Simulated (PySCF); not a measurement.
# C₅H₁₂ (SMILES CCC(C)C): what the fields show

The calculation's input:

```
{"job": {"kind": "sp", "xc": "M06-2X", "basis": "def2-TZVP", "grid": 3}, "charge": 0, "multiplicity": 1}
C      1.804981    -0.731796    -0.734301
C      1.013310     0.097945     0.264573
C     -0.437118     0.385137    -0.133759
C     -1.265241    -0.888164    -0.272580
C     -1.085613     1.345594     0.857105
H      1.807191    -0.260359    -1.730689
H      1.392496    -1.745696    -0.849969
H      2.853501    -0.841574    -0.418348
H      1.015925    -0.402837     1.250519
H      1.527670     1.062314     0.419601
H     -0.414667     0.883180    -1.122174
H     -0.862583    -1.564910    -1.040812
H     -1.292057    -1.442258     0.681143
H     -2.305251    -0.656658    -0.550608
H     -2.113424     1.602296     0.556588
H     -1.136755     0.895220     1.862706
H     -0.515304     2.283865     0.942358
```

Run with:

```sh
OMP_NUM_THREADS=1 python redox_run.py task.json out
```

Geometry: PBE0-D3(BJ)/def2-SVP.

Theory: PySCF 2.14.0, density-fitted response routines, DFT single point, gas phase, functional M06-2X.

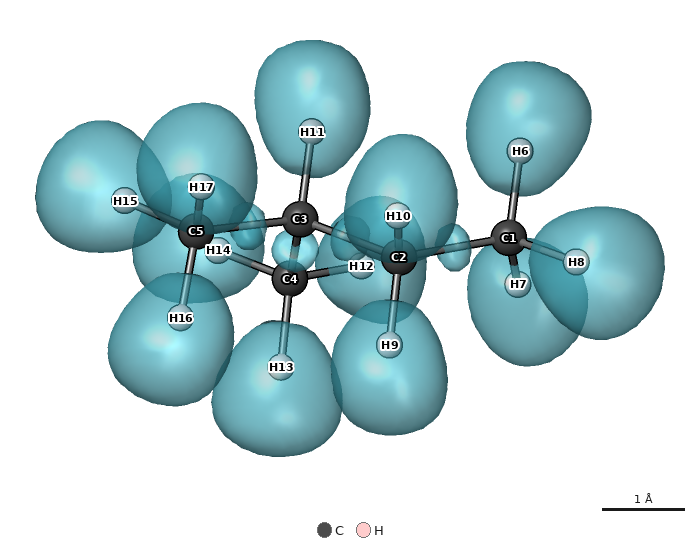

Figure 1. Isosurface of the electron localisation function at 0.9 (cyan), seen from one side. Core shells and regions of very low density are left out.

What do the ELF domains correspond to?

At this value the surface marks out four regions between bonded C–C atoms (shared pairs) and twelve regions around hydrogen nuclei.


C–C (1.52 Å): the ELF peaks at about 0.95 between the atoms (a shared electron pair). C–H (1.10 Å): the ELF climbs to about 1 towards the hydrogen, as it does in any bond to H: an ordinary covalent bond to hydrogen.

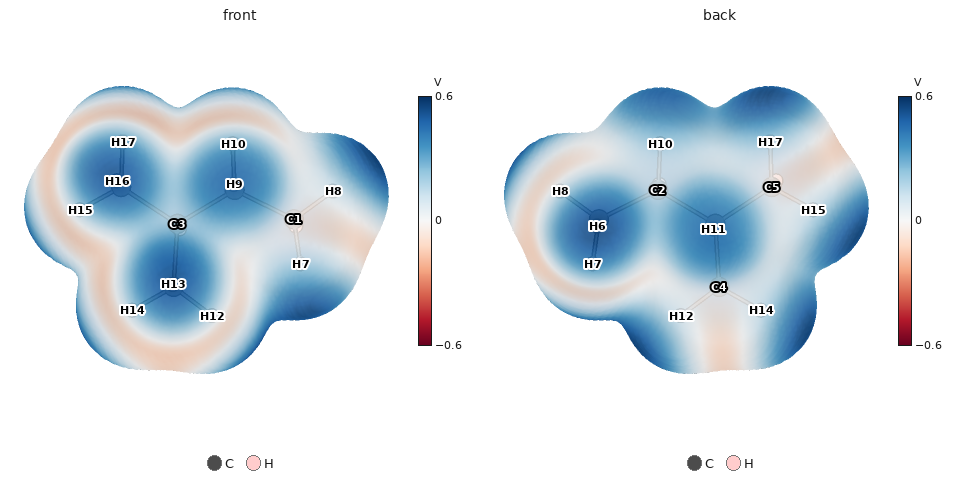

Figure 2. The molecular electrostatic potential painted on the density surface at 0.002 e/bohr³, seen from the front and from behind; the colour scale runs from red (negative) to blue (positive).

Describe the electrostatic potential map.

The most negative region (about −0.1 V) lies over C1, C2, C4 and C5, the most positive (about +0.5 V) over the H atoms.

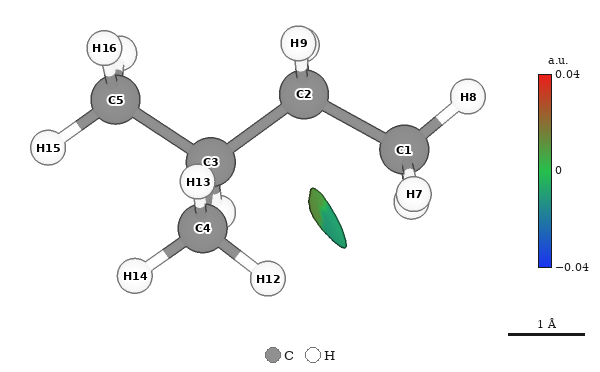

Figure 3. Non-covalent interaction (NCI) plot: the surface where the reduced density gradient is 0.5, for densities under 0.05 a.u., coloured by sign(λ₂)ρ; seen at an oblique angle.

What holds or crowds the atoms apart from the covalent bonds?

Near H12, H7 and C1: mostly steric crowding (olive to red).

Run time: a run of the PySCF calculation behind this (17 atoms in its input) took 30 s of wall time on one thread of Arm Neoverse V1, with a peak memory of 0.68 GiB. The host was shared with other jobs, which can slow a run.
